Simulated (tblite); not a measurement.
**Geometry relaxation of C$_{3}$H$_{12}$FPSi$_{2}$ (charge +1) (part 2 of 2)**

The same run, continued: C$_{3}$H$_{12}$FPSi$_{2}$, charge +1, multiplicity 2; GFN2-xTB geometry optimisation, gas phase (tblite 0.8.0). It belongs to a series of runs on one base structure; here: electron removed.

Geometry of the input (Å):
```
C  -2.4827  0.5881  0.2654
C  -1.9868  -0.7519  0.7243
C  -1.0930  -1.2895  -0.3598
Si 0.3449  -0.1634  -0.7378
F  1.3655  -1.0008  -1.7734
P  1.4981  0.4003  1.0264
Si 3.6629  0.5907  0.6158
H  -1.8069  1.4091  0.6187
H  -2.5369  0.5562  -0.8261
H  -3.4887  0.7885  0.6925
H  -2.8943  -1.4105  0.8433
H  -1.4563  -0.6980  1.7027
H  -0.8228  -2.3277  -0.1815
H  -1.7212  -1.2834  -1.2858
H  -0.1462  1.0684  -1.4064
H  1.0567  1.7077  1.5100
H  3.8783  1.2748  -0.6560
H  4.3368  1.2887  1.7241
H  4.2828  -0.7379  0.5263
```

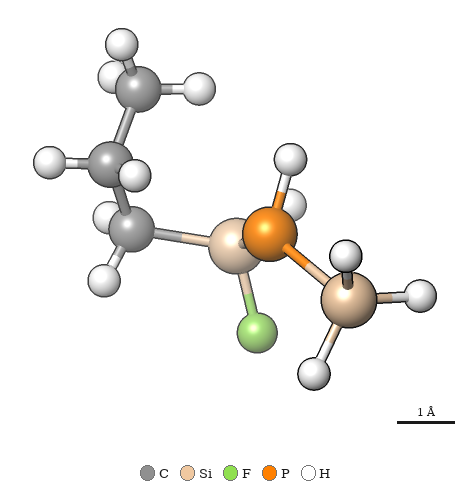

Figure 1. The geometry at step 120 of the log (ball-and-stick view, seen at a tilt).

Trajectory as extended XYZ, continued:
```
19
Properties=species:S:1:pos:R:3:forces:R:3 step=80 energy=-622.29088
C    -2.6459    0.6141    0.4291    0.0020   0.0020  -0.0240
C    -1.8960   -0.6725    0.7374    0.0030  -0.0180   0.0050
C    -1.2005   -1.2527   -0.4986    0.0310   0.0000  -0.0010
Si    0.2127   -0.2020   -1.1991   -0.0110  -0.0090  -0.0310
F     1.2306   -1.1025   -2.0496   -0.0040   0.0120   0.0060
P     1.6374    0.3305    0.5559   -0.0120  -0.0150  -0.0180
Si    3.9204    0.6110    0.8949   -0.0240   0.0150   0.0340
H    -1.9556    1.4114    0.1548   -0.0190   0.0090   0.0130
H    -3.3368    0.4598   -0.3966   -0.0060   0.0120   0.0180
H    -3.2230    0.9339    1.2930    0.0440   0.0200  -0.0170
H    -2.6005   -1.4153    1.1121   -0.0170  -0.0050   0.0200
H    -1.1572   -0.4907    1.5254    0.0060  -0.0130   0.0090
H    -0.7946   -2.2401   -0.2513    0.0100  -0.0030  -0.0110
H    -1.9511   -1.4161   -1.2766    0.0230   0.0020   0.0060
H     0.0520    1.0342   -1.9516    0.0080  -0.0150   0.0090
H     1.0242    1.4296    1.1278   -0.0050   0.0230   0.0140
H     4.2922    1.4558   -0.2410   -0.0020   0.0040  -0.0100
H     3.9522    1.2745    2.1961   -0.0070   0.0020  -0.0030
H     4.4297   -0.7537    0.8609   -0.0220  -0.0230  -0.0180
19
Properties=species:S:1:pos:R:3:forces:R:3 step=94 energy=-622.29741
C    -2.6041    0.6170    0.4541   -0.0230   0.0110  -0.0100
C    -1.8305   -0.6603    0.7428   -0.0200  -0.0010   0.0430
C    -1.1875   -1.2516   -0.5180   -0.0620  -0.0190   0.0540
Si    0.2013   -0.2062   -1.2682   -0.0130  -0.0020   0.0220
F     1.2045   -1.1229   -2.1139    0.0510  -0.0130  -0.0010
P     1.5934    0.3433    0.5108   -0.0270   0.0340   0.0170
Si    3.8566    0.6023    0.9432    0.0110  -0.0070  -0.0420
H    -1.9513    1.4023    0.0757    0.0230  -0.0060  -0.0040
H    -3.3732    0.4205   -0.2879   -0.0160   0.0360  -0.0350
H    -3.0981    0.9849    1.3503    0.0550  -0.0320   0.0040
H    -2.5176   -1.3940    1.1650    0.0030  -0.0450  -0.0120
H    -1.0579   -0.4714    1.4980    0.0280   0.0200  -0.0250
H    -0.7745   -2.2390   -0.2805    0.0140   0.0140  -0.0100
H    -1.9691   -1.4210   -1.2629    0.0120   0.0140   0.0050
H     0.0573    1.0195   -2.0354   -0.0220   0.0240  -0.0160
H     0.9754    1.4459    1.0761    0.0000  -0.0200  -0.0350
H     4.2891    1.4714   -0.1557   -0.0160  -0.0190   0.0240
H     3.8388    1.2428    2.2561    0.0100  -0.0230   0.0040
H     4.3375   -0.7743    0.8734   -0.0090   0.0340   0.0170
19
Properties=species:S:1:pos:R:3:forces:R:3 step=107 energy=-622.30731
C    -2.5119    0.6258    0.4768   -0.0110  -0.0010   0.0150
C    -1.7461   -0.6601    0.7439   -0.0130   0.0020  -0.0030
C    -1.1731   -1.2722   -0.5381    0.0130   0.0090  -0.0170
Si    0.1878   -0.2114   -1.3214    0.0000  -0.0050  -0.0150
F     1.2607   -1.0989   -2.1133    0.0020   0.0030   0.0090
P     1.4703    0.3870    0.5136    0.0100  -0.0090   0.0160
Si    3.7303    0.5783    0.9704    0.0120   0.0050   0.0110
H    -1.8636    1.3754    0.0233   -0.0220   0.0100  -0.0060
H    -3.3489    0.4422   -0.1929    0.0330  -0.0120  -0.0210
H    -2.9142    1.0337    1.3996    0.0150  -0.0060   0.0320
H    -2.4019   -1.3852    1.2244   -0.0460  -0.0150   0.0040
H    -0.9234   -0.4543    1.4456    0.0230  -0.0220  -0.0100
H    -0.7464   -2.2563   -0.3148    0.0000  -0.0010   0.0080
H    -1.9844   -1.4466   -1.2466   -0.0270   0.0180   0.0030
H     0.0066    0.9948   -2.1132   -0.0040  -0.0230  -0.0220
H     0.8544    1.5336    0.9773    0.0230   0.0410  -0.0070
H     4.1932    1.4750   -0.0911   -0.0050  -0.0060   0.0040
H     3.7294    1.1562    2.3110   -0.0040   0.0090   0.0120
H     4.1713   -0.8079    0.8684    0.0010   0.0020  -0.0130
19
Properties=species:S:1:pos:R:3:forces:R:3 step=120 energy=-622.31328
C    -2.4766    0.6264    0.4953    0.0090   0.0040   0.0290
C    -1.7279   -0.6729    0.7416   -0.0070  -0.0170   0.0010
C    -1.1763   -1.2790   -0.5518   -0.0460  -0.0110   0.0160
Si    0.1853   -0.2142   -1.3285    0.0110  -0.0150   0.0040
F     1.3054   -1.0886   -2.0681    0.0170  -0.0350  -0.0140
P     1.4219    0.4134    0.5369   -0.0190   0.0410   0.0080
Si    3.6860    0.5708    0.9876    0.0040  -0.0140   0.0020
H    -1.8236    1.3757    0.0463   -0.0310  -0.0090   0.0140
H    -3.3193    0.4604   -0.1732    0.0430  -0.0030   0.0100
H    -2.8667    1.0219    1.4289    0.0020   0.0210   0.0060
H    -2.3949   -1.3884    1.2244    0.0210  -0.0070  -0.0070
H    -0.8857   -0.4929    1.4324   -0.0480   0.0160  -0.0060
H    -0.7656   -2.2721   -0.3388    0.0120   0.0150  -0.0280
H    -2.0019   -1.4305   -1.2494    0.0130   0.0020  -0.0140
H    -0.0179    0.9481   -2.1768    0.0110   0.0090   0.0110
H     0.8813    1.6352    0.9027    0.0110  -0.0190  -0.0260
H     4.1385    1.4748   -0.0706    0.0150   0.0260  -0.0100
H     3.7056    1.1346    2.3348   -0.0070  -0.0070  -0.0050
H     4.1227   -0.8136    0.8494   -0.0100   0.0040   0.0090
19
Properties=species:S:1:pos:R:3:forces:R:3 step=134 energy=-622.31894
C    -2.4539    0.6202    0.5524    0.0200  -0.0170  -0.0030
C    -1.6939   -0.6815    0.7433    0.0070  -0.0030  -0.0170
C    -1.1945   -1.2672   -0.5802    0.0190   0.0100  -0.0130
Si    0.1905   -0.2420   -1.3742   -0.0170  -0.0040  -0.0110
F     1.2997   -1.1696   -2.0652    0.0040  -0.0070   0.0050
P     1.4037    0.4694    0.4722    0.0050  -0.0070   0.0140
Si    3.6452    0.5776    1.0297    0.0010   0.0150   0.0100
H    -1.8352    1.3650    0.0520    0.0020   0.0020   0.0000
H    -3.3423    0.4536   -0.0512   -0.0090   0.0030  -0.0160
H    -2.7711    1.0225    1.5098   -0.0090   0.0050   0.0230
H    -2.3331   -1.4096    1.2436   -0.0060   0.0050   0.0030
H    -0.8255   -0.5039    1.4010   -0.0040   0.0050   0.0080
H    -0.8070   -2.2769   -0.4084   -0.0120  -0.0080  -0.0020
H    -2.0375   -1.3726   -1.2655   -0.0050  -0.0040   0.0190
H     0.0121    0.8892   -2.2681    0.0050   0.0110   0.0000
H     0.9075    1.7371    0.7197   -0.0140   0.0010  -0.0070
H     4.1648    1.5194    0.0359    0.0120  -0.0040   0.0010
H     3.5980    1.0891    2.3972   -0.0010   0.0040   0.0000
H     4.0628   -0.8106    0.8788    0.0010  -0.0040  -0.0150
19
Properties=species:S:1:pos:R:3:forces:R:3 step=147 energy=-622.31954
C    -2.4549    0.6190    0.5534   -0.0030   0.0040  -0.0010
C    -1.6961   -0.6831    0.7432   -0.0040   0.0000   0.0080
C    -1.1962   -1.2669   -0.5806    0.0010  -0.0020   0.0020
Si    0.1920   -0.2450   -1.3706    0.0030  -0.0010  -0.0080
F     1.3003   -1.1784   -2.0554    0.0010  -0.0020  -0.0020
P     1.4037    0.4677    0.4770    0.0030   0.0060   0.0050
Si    3.6476    0.5820    1.0278    0.0070   0.0020  -0.0050
H    -1.8300    1.3696    0.0699    0.0070   0.0070   0.0000
H    -3.3337    0.4582   -0.0665   -0.0010   0.0020   0.0010
H    -2.7874    1.0113    1.5106   -0.0020   0.0000  -0.0010
H    -2.3392   -1.4105    1.2397    0.0000  -0.0040   0.0050
H    -0.8311   -0.5065    1.4057   -0.0020  -0.0060  -0.0050
H    -0.8142   -2.2792   -0.4117   -0.0010  -0.0040   0.0010
H    -2.0415   -1.3682   -1.2633   -0.0020   0.0000  -0.0030
H     0.0250    0.8922   -2.2599    0.0000  -0.0010  -0.0050
H     0.9049    1.7379    0.7088   -0.0020  -0.0030   0.0030
H     4.1739    1.5203    0.0342   -0.0020   0.0030   0.0010
H     3.6027    1.0948    2.3948    0.0000  -0.0030   0.0020
H     4.0644   -0.8059    0.8658   -0.0040   0.0020   0.0020
```

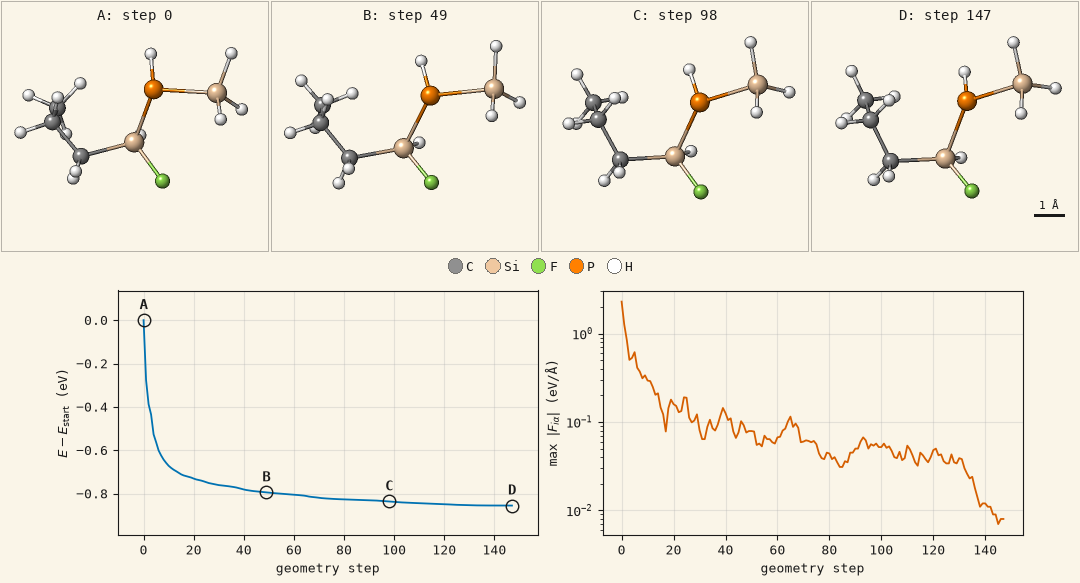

Figure 2. Frames of the relaxation (ball-and-stick view, seen at a tilt) above the curves, on which the letters mark them (steps are counted from 0).

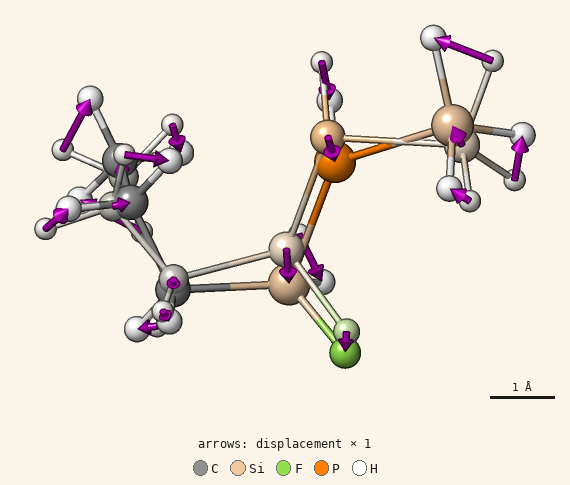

Figure 3. Start (faint) and end (solid) with the displacements as pink arrows, at true length (ball-and-stick view, seen at a tilt). The two geometries are laid on each other by the best rigid fit. The largest moves after the best rigid fit, 1.11 Å, are those of H9 and H10. Largest moves by element: H 1.11 Å, Si 0.66 Å, P 0.56 Å, F 0.34 Å, C 0.30 Å. Among the contacts that change: Si4–P6 2.182 → 2.322 Å, P6–Si7 2.212 → 2.313 Å, P6–H16 1.462 → 1.384 Å, Si4–F5 1.678 → 1.603 Å. Among the angles that change: Si4–P6–Si7 112.9° → 135.3°, C3–Si4–H15 109.7° → 126.3°, C3–Si4–P6 113.6° → 102.5°. The energy falls by 0.855 eV in 147 geometry steps. The largest force component goes from 2.3 to 0.008 eV/Å. (Atoms are counted from 1 in the order of the input.)

Summary:

- outcome: converged
- total energy: −622.3195 eV
- hardware: 1 CPU thread, shared host
- wall time: 1.2 s
- peak memory: 0.18 GiB

Hardware used: one thread of Arm Neoverse V2. The machine was shared with other jobs.
